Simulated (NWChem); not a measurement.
Run report: BH2O (charge +1), single-point calculation

- system: BH2O, charge +1
- method: HF/STO-3G, RHF (NWChem 7.3.0)

The geometry is that of the parent species in another charge or spin state. The geometry comes from this level: PBE0-D4/def2-TZVP.

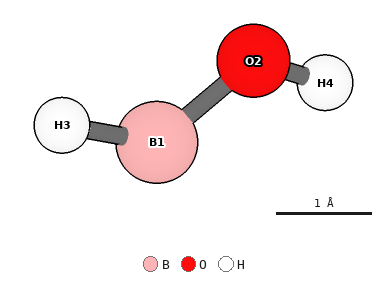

*The structure as given in the input (ball-and-stick view, seen at an oblique angle; atoms are numbered from 1 in the order of the input).*

Bond lengths as drawn: B–H 1.20 Å, B–O 1.33 Å and H–O 0.96 Å.

### The input
```python
from ase.io import read
from ase.calculators.nwchem import NWChem

system = read('nw.xyz')

calc = NWChem(
    label='nw',
    theory='scf',
    memory='2200 mb',
    basis='STO-3G',
    basispar='spherical bse',
    charge=1,
    scf={'nopen': '0', 'rhf': None, 'thresh': '1e-08', 'maxiter': '80', 'print': 'low'},
    task='energy',
)
system.calc = calc

print(f"energy = {system.get_potential_energy():.6f} eV")
```

### File nw.xyz
```
4
BH2O
B     -0.006100    -0.485500     0.388300
O      0.119700     0.544500    -0.448600
H     -1.064200    -1.032400     0.540300
H      1.006100     0.913200    -0.500300
```

### File nw.nwi
```
title "nw"

permanent_dir nw

scratch_dir nw

start nw

geometry units angstrom nocenter noautosym noautoz
  B  -6.1000000000000004e-03 -4.8549999999999999e-01 3.8829999999999998e-01
  O  1.1970000000000000e-01 5.4449999999999998e-01 -4.4860000000000000e-01
  H  -1.0642000000000000e+00 -1.0324000000000000e+00 5.4030000000000000e-01
  H  1.0061000000000000e+00 9.1320000000000001e-01 -5.0029999999999997e-01
end

charge 1

memory 2200 mb

basis spherical bse noprint
   * library STO-3G
end

scf
  nopen 0
  rhf
  thresh 1e-08
  maxiter 80
  print low
end

task scf energy
```

Run on 1 thread of Intel Xeon (Sapphire Rapids), 16 GiB of memory available, shared host.

Launched with:
```bash
export ASE_NWCHEM_COMMAND="nwchem PREFIX.nwi > PREFIX.nwo"
python run.py
```

### What the program printed
```
energy = -2696.559153 eV
```

### File nw.nwo
```
Northwest Computational Chemistry Package (NWChem) 7.3.0
             --------------------------------------------------------

           Job information
           ---------------

    nwchem branch   = 7.3.0
    use scalapack   = T
    input           = nw.nwi
    prefix          = nw.
    data base       = nw/nw.db
    status          = startup
    nproc           =        1

           Memory information
           ------------------

    heap     =     72089594 doubles =      550.0 Mbytes
    stack    =     72089599 doubles =      550.0 Mbytes
    global   =    144179200 doubles =     1100.0 Mbytes (distinct from heap & stack)
    total    =    288358393 doubles =     2200.0 Mbytes
    verify   = yes
    hardfail = no

           Directory information
           ---------------------

  0 permanent = nw
  0 scratch   = nw

                                NWChem Input Module
                                -------------------

                                        nw
                                        --

 Scaling coordinates for geometry "geometry" by  1.889725989
 (inverse scale =  0.529177249)

                             Geometry "geometry" -> ""
                             -------------------------

 Output coordinates in angstroms (scale by  1.889725989 to convert to a.u.)

  No.       Tag          Charge          X              Y              Z
 ---- ---------------- ---------- -------------- -------------- --------------
    1 B                    5.0000    -0.00610000    -0.48550000     0.38830000
    2 O                    8.0000     0.11970000     0.54450000    -0.44860000
    3 H                    1.0000    -1.06420000    -1.03240000     0.54030000
    4 H                    1.0000     1.00610000     0.91320000    -0.50030000

      Atomic Mass
      -----------

      B                 11.009310
      O                 15.994910
      H                  1.007825

 Effective nuclear repulsion energy (a.u.)      25.9416983101

            Nuclear Dipole moment (a.u.)
            ----------------------------
        X                 Y               Z
 ---------------- ---------------- ----------------
     1.6421718841     3.4190812311    -3.0373565814

            XYZ format geometry
            -------------------
     4
 geometry
 B                    -0.00610000    -0.48550000     0.38830000
 O                     0.11970000     0.54450000    -0.44860000
 H                    -1.06420000    -1.03240000     0.54030000
 H                     1.00610000     0.91320000    -0.50030000

 ==============================================================================
                                internuclear distances
 ------------------------------------------------------------------------------
       center one      |      center two      | atomic units |  angstroms
 ------------------------------------------------------------------------------
    2 O                |   1 B                |     2.51917  |     1.33309
    3 H                |   1 B                |     2.26907  |     1.20074
    4 H                |   2 O                |     1.81681  |     0.96141
 ------------------------------------------------------------------------------
                         number of included internuclear distances:          3
 ==============================================================================

 ==============================================================================
                                 internuclear angles
 ------------------------------------------------------------------------------
        center 1       |       center 2       |       center 3       |  degrees
 ------------------------------------------------------------------------------
    2 O                |   1 B                |   3 H                |   120.97
    1 B                |   2 O                |   4 H                |   114.65
 ------------------------------------------------------------------------------
                            number of included internuclear angles:          2
 ==============================================================================

                                 NWChem SCF Module
                                 -----------------

                                        nw

  ao basis        = "ao basis"
  functions       =    12
  atoms           =     4
  closed shells   =     7
  open shells     =     0
  charge          =   1.00
  wavefunction    = RHF
  input vectors   = atomic
  output vectors  = nw/nw.movecs
  use symmetry    = F
  symmetry adapt  = F

 Forming initial guess at       0.0s

 Starting SCF solution at       0.0s

       Final RHF  results
       ------------------

         Total SCF energy =    -99.096721875375
      One-electron energy =   -182.282462238312
      Two-electron energy =     57.244042052861
 Nuclear repulsion energy =     25.941698310077

        Time for solution =      0.1s

 Task  times  cpu:        0.1s     wall:        0.1s
 Total times  cpu:        0.1s     wall:        0.1s
```

### Summary

| quantity | value |
| --- | --- |
| outcome | converged |
| total energy | −99.096722 hartree |
| basis functions | 12 |
| wall time | 1.1 s |
| peak memory | 0.099 GiB |
